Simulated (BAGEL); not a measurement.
# CH3O (hydroxymethyl radical) at UHF/def2-TZVPP (density fitting with qzvpp-jkfit)

What is the electronic atomisation energy of CH3O (hydroxymethyl radical) at UHF/def2-TZVPP (density fitting with qzvpp-jkfit)? 

Program for the calculation: BAGEL 1.2.2.

18 further runs of the same task are left out: 1 that didn't finish, 17 set aside as unsound or not needed.

## (1) The molecule

CH3O: 5 atoms, total charge 0, spin state doublet. SMILES: `[CH2]O`. Geometry: relaxed at PBE0-D4/def2-TZVP. This is one conformer, not always the lowest.

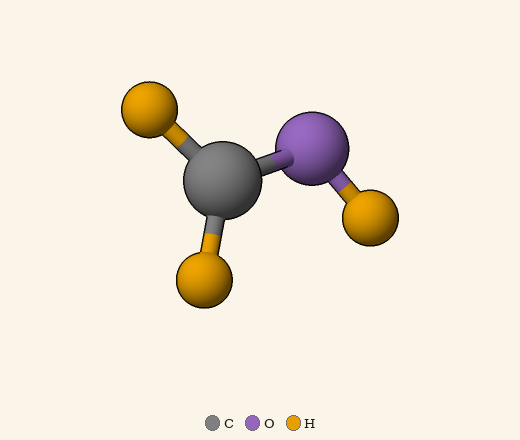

The structure, seen from a chosen angle (carbon grey, oxygen purple, hydrogen amber).

## (2) A single-point energy at UHF/def2-TZVPP (density fitting with qzvpp-jkfit)

Input file hf.json:

```json
{ "bagel": [

{
  "title": "molecule",
  "basis": "tzvpp",
  "df_basis": "qzvpp-jkfit",
  "angstrom": true,
  "geometry": [
    { "atom": "C", "xyz": [   -0.327200,   -0.313600,    0.020200 ] },
    { "atom": "O", "xyz": [    0.269400,    0.900700,    0.120200 ] },
    { "atom": "H", "xyz": [   -1.375200,   -0.266500,   -0.236200 ] },
    { "atom": "H", "xyz": [    0.274300,   -1.179600,   -0.230000 ] },
    { "atom": "H", "xyz": [    1.208500,    0.785300,    0.284400 ] }
  ]
},
{ "title": "uhf", "nopen": 1 },
{ "title": "print", "file": "orbitals.molden", "orbitals": true }

]}
```

The run is started by

```bash
$ BAGEL_NUM_THREADS=1 BAGEL hf.json > hf.out
```

The log of the run:

```text
* using 1 threads per process

  ===============================================================
  ===============================================================

  *** Geometry ***

  { "atom" : "C", "xyz" : [     -0.618318,     -0.592618,      0.038172 ] },
  { "atom" : "O", "xyz" : [      0.509092,      1.702076,      0.227145 ] },
  { "atom" : "H", "xyz" : [     -2.598751,     -0.503612,     -0.446353 ] },
  { "atom" : "H", "xyz" : [      0.518352,     -2.229121,     -0.434637 ] },
  { "atom" : "H", "xyz" : [      2.283734,      1.484002,      0.537438 ] },

  Number of auxiliary basis functions:      206

  Since a DF basis is specified, we compute 2- and 3-index integrals:
    o Being stored without compression. Storage requirement is 0.018 GB

  Number of basis functions:      104
  Number of electrons      :       17

    * METHOD: MOLECULE                             0.06

  *** Open-shell HF ***

  === Nuclear Repulsion ===
    35.4444485259

      * DIIS with orbital gradients will be used.

  === UHF iteration (tzvpp) ===
      0       -114.31386342          0.04585380           0.03
      1       -114.41128187          0.02915950           0.03
      2       -114.44375741          0.01924153           0.03
      3       -114.46781365          0.00131264           0.03
      4       -114.46821580          0.00052105           0.03
      5       -114.46831368          0.00021070           0.03
      6       -114.46835640          0.00005821           0.03
      7       -114.46836276          0.00001644           0.03
      8       -114.46836376          0.00000591           0.03
      9       -114.46836392          0.00000236           0.03
     10       -114.46836394          0.00000129           0.03
     11       -114.46836394          0.00000037           0.03
     12       -114.46836394          0.00000011           0.03
     13       -114.46836394          0.00000005           0.03
     14       -114.46836394          0.00000002           0.04
     15       -114.46836394          0.00000001           0.03
    * SCF iteration converged.

    * S^2 (UHF) is 0.7622

    * Permanent dipole moment:
           (   -0.473291,     0.412423,     0.064627) a.u.

    * METHOD: UHF                                  0.53

    * METHOD: PRINT                                0.01

  ===============================================================
```

Run time: 0.97 s. Hardware: 1 thread of Intel Xeon 6975P-C (Granite Rapids), shared host; peak memory 0.078 GiB.

## (3) The C atom

Input file input.json:

```json
{ "bagel": [

{
  "title": "molecule",
  "basis": "tzvpp",
  "df_basis": "qzvpp-jkfit",
  "angstrom": true,
  "geometry": [
    { "atom": "C", "xyz": [       0.000000,       0.000000,       0.000000 ] }
  ]
},

{
  "title": "uhf",
  "nopen": 2
},

{
  "title": "print",
  "file": "orbitals.molden",
  "orbitals": true
}

]}
```

The run is started by

```bash
$ BAGEL_NUM_THREADS=1 BAGEL input.json > input.out
```

The log of the run:

```text
* using 1 threads per process

  ===============================================================
  ===============================================================

  *** Geometry ***

  { "atom" : "C", "xyz" : [      0.000000,      0.000000,      0.000000 ] },

  Number of auxiliary basis functions:       75

  Since a DF basis is specified, we compute 2- and 3-index integrals:
    o Being stored without compression. Storage requirement is 0.001 GB

  Number of basis functions:       31
  Number of electrons      :        6

    * METHOD: MOLECULE                             0.01

  *** Open-shell HF ***

  === Nuclear Repulsion ===
     0.0000000000

      * DIIS with orbital gradients will be used.

  === UHF iteration (tzvpp) ===
      0        -37.66644739          0.01239653           0.00
      1        -37.68811516          0.00513152           0.00
      2        -37.69154705          0.00221929           0.00
      3        -37.69245791          0.00019523           0.00
      4        -37.69247809          0.00003668           0.00
      5        -37.69247987          0.00000708           0.00
      6        -37.69247993          0.00000047           0.00
      7        -37.69247993          0.00000004           0.00
      8        -37.69247993          0.00000000           0.00
    * SCF iteration converged.

    * S^2 (UHF) is 2.0100

    * Permanent dipole moment:
           (    0.000000,     0.000000,    -0.000000) a.u.

    * METHOD: UHF                                  0.02

    * METHOD: PRINT                                0.00

  ===============================================================
```

Wall time 0.36 s (1 thread of Intel Xeon 6975P-C (Granite Rapids), shared host); peak memory 0.078 GiB.

## (4) The H atom, same level

Input file calc.json:

```json
{ "bagel": [

{
  "title": "molecule",
  "basis": "tzvpp",
  "df_basis": "qzvpp-jkfit",
  "angstrom": "true",
  "geometry": [
    { "atom": "H", "xyz": [    0.000000,    0.000000,    0.000000 ] }
  ]
},
{ "title": "uhf", "nopen": 1 },
{ "title": "print", "file": "orbitals.molden", "orbitals": "true" }

]}
```

The run is started by

```bash
$ BAGEL_NUM_THREADS=1 BAGEL calc.json > calc.out
```

The log of the run:

```text
* using 1 threads per process

  ===============================================================
  ===============================================================

  *** Geometry ***

  { "atom" : "H", "xyz" : [      0.000000,      0.000000,      0.000000 ] },

  Number of auxiliary basis functions:       18

  Since a DF basis is specified, we compute 2- and 3-index integrals:
    o Being stored without compression. Storage requirement is 0.000 GB

  Number of basis functions:       14
  Number of electrons      :        1

    * METHOD: MOLECULE                             0.01

  *** Open-shell HF ***

  === Nuclear Repulsion ===
     0.0000000000

      * DIIS with orbital gradients will be used.

  === UHF iteration (tzvpp) ===
      0         -0.48638673          0.01936587           0.00
      1         -0.49778792          0.00766159           0.00
      2         -0.49950576          0.00301034           0.00
      3         -0.49980980          0.00001844           0.00
      4         -0.49980983          0.00000549           0.00
      5         -0.49980983          0.00000000           0.00
    * SCF iteration converged.

    * S^2 (UHF) is 0.7500

    * Permanent dipole moment:
           (   -0.000000,     0.000000,    -0.000000) a.u.

    * METHOD: UHF                                  0.01

    * METHOD: PRINT                                0.00

  ===============================================================
```

Wall time 0.38 s (1 thread of Intel Xeon 6975P-C (Granite Rapids), shared host); peak memory 0.078 GiB.

## (5) The O atom, same level

Input file calc.json:

```json
{ "bagel": [

{
  "title": "molecule",
  "basis": "tzvpp",
  "df_basis": "qzvpp-jkfit",
  "angstrom": true,
  "geometry": [
    { "atom": "O", "xyz": [       0.000000,       0.000000,       0.000000 ] }
  ]
},

{
  "title": "uhf",
  "nopen": 2
},

{
  "title": "print",
  "file": "orbitals.molden",
  "orbitals": true
}

]}
```

Run the same way, it converges to -74.81562 Eh (log not shown).

## (6) Outcome

At UHF/def2-TZVPP (density fitting with qzvpp-jkfit):

| quantity | value |
| --- | --- |
| molecule: total energy | -114.46836 Eh |
| molecule: dipole moment | 1.60 D |
| molecule: ⟨S²⟩ | 0.762 |
| C atom: total energy | -37.69248 Eh |
| C atom: dipole moment | 0.00 D |
| C atom: ⟨S²⟩ | 2.010 |
| H atom: total energy | -0.49981 Eh |
| H atom: dipole moment | 0.00 D |
| H atom: ⟨S²⟩ | 0.750 |
| O atom: total energy | -74.81562 Eh |
| O atom: dipole moment | 0.00 D |
| O atom: ⟨S²⟩ | 2.008 |
| electronic atomisation energy | 12.540 eV |

**Reading.** Taking the molecule apart into free atoms costs 12.54 eV (1210 kJ/mol), before zero-point energy and without spin-orbit coupling. Hartree–Fock lacks the correlation of the bonding pairs, which as a rule makes this value much too low; in minimal bases other errors can mask that.
